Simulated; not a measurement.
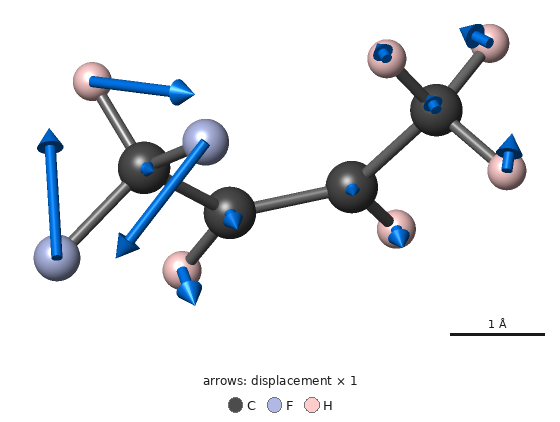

This is a relaxation of C$_{4}$H$_{6}$F$_{2}$. The starting structure is drawn; blue arrows show the displacements, at their true length. The two geometries are superimposed by the best rigid fit.

Style: ball-and-stick. Shown from a free direction.

The start comes from PBE-D4/def2-SVP.

The calculation used an electronic-structure code, RKS PBE0-D4/def2-TZVP. Settings: force threshold 0.005 eV/Å; at most 150 steps.

Question: What happened in the run?

Answer: The energy falls by 0.127 eV in 33 accepted moves (36 points after the start). Largest force component: 0.71 eV/Å at the start, 0.0048 eV/Å at the end. The line search rejected the trial steps at points 16, 19, 31 of the run, counted from 0. The largest move after the best rigid fit is that of an F atom, 1.61 Å. By element the largest moves are F 1.61 Å, H 1.45 Å, C 0.25 Å. Some distances before and after: C–H 1.118 → 1.092 Å, C–C 1.349 → 1.328 Å, C–C 1.502 → 1.483 Å, C–F 1.374 → 1.364 Å. Among the angles between lasting bonds that change: C–C–F 112.6° → 110.0°, C–C–C 128.2° → 125.8°, C–C–H 112.7° → 114.8°. Among other motions, groups turn about C–C by about 95°.

A run of the PBE0-D4/def2-TZVP relaxation behind this (12 atoms in its input) took 2 min of wall time on 4 threads of Intel Xeon Platinum 8259CL. Launch command: `dft run in.yaml --threads 4 --pin off --events-out ev --progress --plain --max-ram 10444MiB`. The host was shared, so the time is rough. The program was a development build.
